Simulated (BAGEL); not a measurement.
# CH3Cl3Si (methyltrichlorosilane) at HF/def2-SVP (density fitting with svp-jkfit)

Aim: the energy change on altering one bond length of CH3Cl3Si (methyltrichlorosilane) at HF/def2-SVP (density fitting with svp-jkfit), from 2 runs. 

Program for the calculation: BAGEL 1.2.2.

1 further run of the same task is left out (it didn't finish).

## 1. Starting point

The species is CH3Cl3Si (8 atoms), meant as a singlet with charge 0. SMILES: `C[Si](Cl)(Cl)Cl`. Geometry: relaxed at PBE0-D4/def2-TZVP.

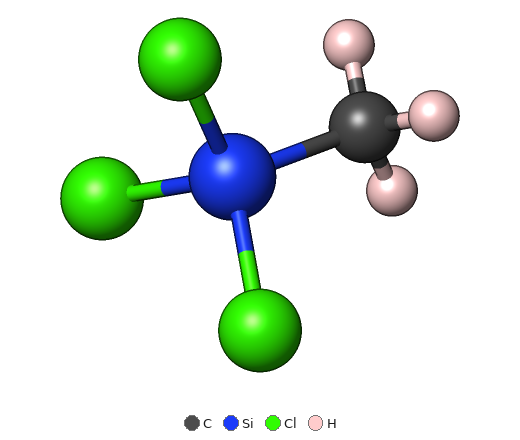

Viewed from a chosen angle; carbon dark grey, silicon blue, chlorine green, hydrogen pink.

## 2. A single-point energy at HF/def2-SVP (density fitting with svp-jkfit)

input.json reads:

```json
{ "bagel" : [

{
  "title" : "molecule",
  "basis" : "svp",
  "df_basis" : "svp-jkfit",
  "angstrom" : "true",
  "geometry" : [
    { "atom" : "C", "xyz" : [   -0.728900,   -0.279600,    0.686100 ] },
    { "atom" : "Si", "xyz" : [    0.568900,    0.197900,   -0.528700 ] },
    { "atom" : "Cl", "xyz" : [    2.360400,   -0.640000,   -0.033600 ] },
    { "atom" : "Cl", "xyz" : [    0.065900,   -0.429500,   -2.402200 ] },
    { "atom" : "Cl", "xyz" : [    0.801200,    2.223000,   -0.573800 ] },
    { "atom" : "H", "xyz" : [   -0.844500,   -1.365200,    0.700800 ] },
    { "atom" : "H", "xyz" : [   -0.448300,    0.061100,    1.684800 ] },
    { "atom" : "H", "xyz" : [   -1.682600,    0.175200,    0.410800 ] }
  ]
},
{ "title" : "hf" },
{ "title" : "print", "file" : "orbitals.molden", "orbitals" : "true" }

]}
```

Run with:

```
$ BAGEL_NUM_THREADS=1 BAGEL input.json > input.out
```

The log of the run:

```text
* using 1 threads per process

  ===============================================================
  ===============================================================

  *** Geometry ***

  { "atom" : "C", "xyz" : [     -1.377421,     -0.528367,      1.296541 ] },
  { "atom" : "Si", "xyz" : [      1.075065,      0.373977,     -0.999098 ] },
  { "atom" : "Cl", "xyz" : [      4.460510,     -1.209425,     -0.063495 ] },
  { "atom" : "Cl", "xyz" : [      0.124533,     -0.811637,     -4.539500 ] },
  { "atom" : "Cl", "xyz" : [      1.514049,      4.200861,     -1.084325 ] },
  { "atom" : "H", "xyz" : [     -1.595874,     -2.579854,      1.324320 ] },
  { "atom" : "H", "xyz" : [     -0.847164,      0.115462,      3.183811 ] },
  { "atom" : "H", "xyz" : [     -3.179653,      0.331080,      0.776299 ] },

  Number of auxiliary basis functions:      641

  Since a DF basis is specified, we compute 2- and 3-index integrals:
    o Being stored without compression. Storage requirement is 0.052 GB

  Number of basis functions:      101
  Number of electrons      :       74

    * METHOD: MOLECULE                             0.70

  *** RHF ***

  === Nuclear Repulsion ===
   440.2973336455

      * DIIS with orbital gradients will be used.

  === RHF iteration (svp) ===
      0      -1706.55018613          0.01105469           0.26
      1      -1706.64582031          0.00516221           0.19
      2      -1706.66711365          0.00094187           0.19
      3      -1706.66801698          0.00025680           0.21
      4      -1706.66807333          0.00004418           0.20
      5      -1706.66807571          0.00001018           0.28
      6      -1706.66807587          0.00000281           0.20
      7      -1706.66807588          0.00000048           0.20
      8      -1706.66807588          0.00000018           0.19
      9      -1706.66807588          0.00000005           0.19
     10      -1706.66807588          0.00000001           0.19
     11      -1706.66807588          0.00000000           0.19
    * SCF iteration converged.

    * Permanent dipole moment:
           (    0.594759,     0.219108,    -0.556623) a.u.

    * METHOD: HF                                   2.88

    * METHOD: PRINT                                0.02

  ===============================================================
```

Run time: 4.2 s. Hardware: 1 thread of Intel Xeon Platinum 8375C at 2.90GHz (Ice Lake), shared host; peak memory 0.21 GiB.

## 3. The distorted shape

input.json reads:

```json
{ "bagel" : [

{
  "title" : "molecule",
  "basis" : "svp",
  "df_basis" : "svp-jkfit",
  "angstrom" : true,
  "geometry" : [
    { "atom" : "C", "xyz" : [      -0.700841,      -0.245531,       0.785967 ] },
    { "atom" : "Si", "xyz" : [       0.596959,       0.231969,      -0.428833 ] },
    { "atom" : "Cl", "xyz" : [       2.388459,      -0.605931,       0.066267 ] },
    { "atom" : "Cl", "xyz" : [       0.093959,      -0.395431,      -2.302333 ] },
    { "atom" : "Cl", "xyz" : [       0.829259,       2.257069,      -0.473933 ] },
    { "atom" : "H", "xyz" : [      -0.816441,      -1.331131,       0.800667 ] },
    { "atom" : "H", "xyz" : [      -0.448300,       0.061100,       1.684800 ] },
    { "atom" : "H", "xyz" : [      -1.654541,       0.209269,       0.510667 ] }
  ]
},

{
  "title" : "hf"
},

{
  "title" : "print",
  "file" : "orbitals.molden",
  "orbitals" : true
}

]}
```

Run with:

```
$ BAGEL_NUM_THREADS=1 BAGEL input.json > input.out
```

The log of the run:

```text
* using 1 threads per process

  ===============================================================
  ===============================================================

  *** Geometry ***

  { "atom" : "C", "xyz" : [     -1.324398,     -0.463986,      1.485262 ] },
  { "atom" : "Si", "xyz" : [      1.128089,      0.438358,     -0.810377 ] },
  { "atom" : "Cl", "xyz" : [      4.513533,     -1.145044,      0.125226 ] },
  { "atom" : "Cl", "xyz" : [      0.177557,     -0.747256,     -4.350779 ] },
  { "atom" : "Cl", "xyz" : [      1.567072,      4.265242,     -0.895604 ] },
  { "atom" : "H", "xyz" : [     -1.542850,     -2.515473,      1.513041 ] },
  { "atom" : "H", "xyz" : [     -0.847164,      0.115462,      3.183811 ] },
  { "atom" : "H", "xyz" : [     -3.126629,      0.395461,      0.965021 ] },

  Number of auxiliary basis functions:      641

  Since a DF basis is specified, we compute 2- and 3-index integrals:
    o Being stored without compression. Storage requirement is 0.052 GB

  Number of basis functions:      101
  Number of electrons      :       74

    * METHOD: MOLECULE                             0.80

  *** RHF ***

  === Nuclear Repulsion ===
   440.8544368127

      * DIIS with orbital gradients will be used.

  === RHF iteration (svp) ===
      0      -1706.53445082          0.01164154           0.23
      1      -1706.63511746          0.00534656           0.21
      2      -1706.65737760          0.00097040           0.23
      3      -1706.65830467          0.00027196           0.24
      4      -1706.65836829          0.00004612           0.34
      5      -1706.65837080          0.00001047           0.25
      6      -1706.65837096          0.00000292           0.21
      7      -1706.65837097          0.00000047           0.22
      8      -1706.65837097          0.00000018           0.28
      9      -1706.65837097          0.00000004           0.22
     10      -1706.65837097          0.00000001           0.29
     11      -1706.65837097          0.00000000           0.23
    * SCF iteration converged.

    * Permanent dipole moment:
           (    0.592927,     0.216719,    -0.564020) a.u.

    * METHOD: HF                                   3.41

    * METHOD: PRINT                                0.05

  ===============================================================
```

It took 4.8 s on 1 thread of Intel Xeon Platinum 8375C at 2.90GHz (Ice Lake), shared host; peak memory 0.21 GiB.

## 4. Results

Level: HF/def2-SVP (density fitting with svp-jkfit).

| quantity | value |
| --- | --- |
| first shape: total energy | -1706.66808 Eh |
| first shape: dipole moment | 2.14 D |
| first shape: HOMO energy | -12.41 eV |
| first shape: LUMO energy | 4.55 eV |
| first shape: HOMO–LUMO gap | 16.96 eV |
| distorted shape: total energy | -1706.65837 Eh |
| distorted shape: dipole moment | 2.15 D |
| distorted shape: HOMO energy | -12.41 eV |
| distorted shape: LUMO energy | 4.59 eV |
| distorted shape: HOMO–LUMO gap | 17.00 eV |
| energy change with the C1–H7 bond shortened from 1.092 to 0.983 Å | 0.264 eV |

In words: With the C1–H7 bond shortened from 1.092 to 0.983 Å the energy rises by 0.26 eV (6.1 kcal/mol). The first shape isn't relaxed at this level, so the change isn't measured from a minimum.
